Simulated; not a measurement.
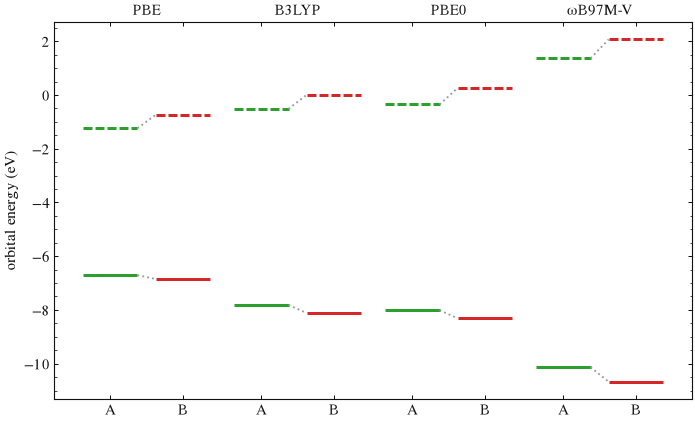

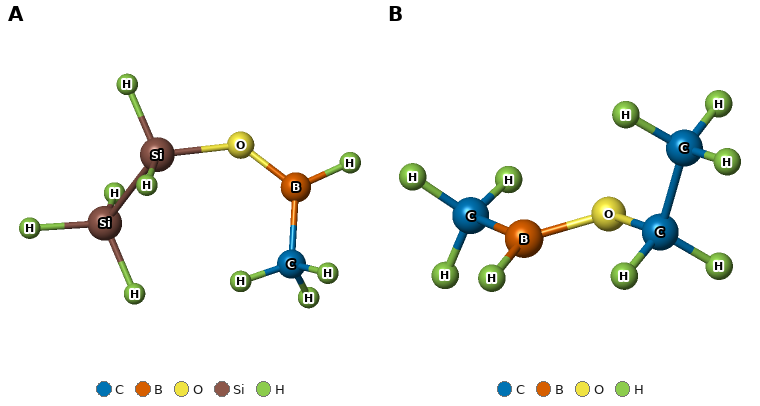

One change: A, CH₉BOSi₂ (SMILES CBO[SiH2][SiH3]), becomes B, C₃H₉BO (SMILES CBOCC). Si₂H₅ on O is replaced by C₂H₅. HOMO (solid) and LUMO (dashed) computed in def2-TZVPP at PBE0-D4/def2-TZVP geometries, both minima by their frequencies, gas phase. Empty levels above zero depend strongly on the basis.

### What does the change do to HOMO and LUMO?

PBE: the HOMO falls by 0.14 eV, the LUMO rises by 0.50 eV, and the separation goes from 5.46 to 6.11 eV. B3LYP: the HOMO falls by 0.30 eV, the LUMO rises by 0.53 eV, and the separation goes from 7.30 to 8.12 eV. PBE0: the HOMO falls by 0.30 eV, the LUMO rises by 0.61 eV, and the separation goes from 7.66 to 8.57 eV. ωB97M-V: the HOMO falls by 0.54 eV, the LUMO rises by 0.70 eV, and the separation goes from 11.49 to 12.74 eV.

### Do the functionals agree on the effect?

They agree on the direction for both levels; the HOMO shift lies between −0.54 and −0.14 eV and the LUMO shift between 0.50 and 0.70 eV, while the separations themselves differ by up to 6.6 eV between functionals.

Caveats: one conformer of each flexible molecule.
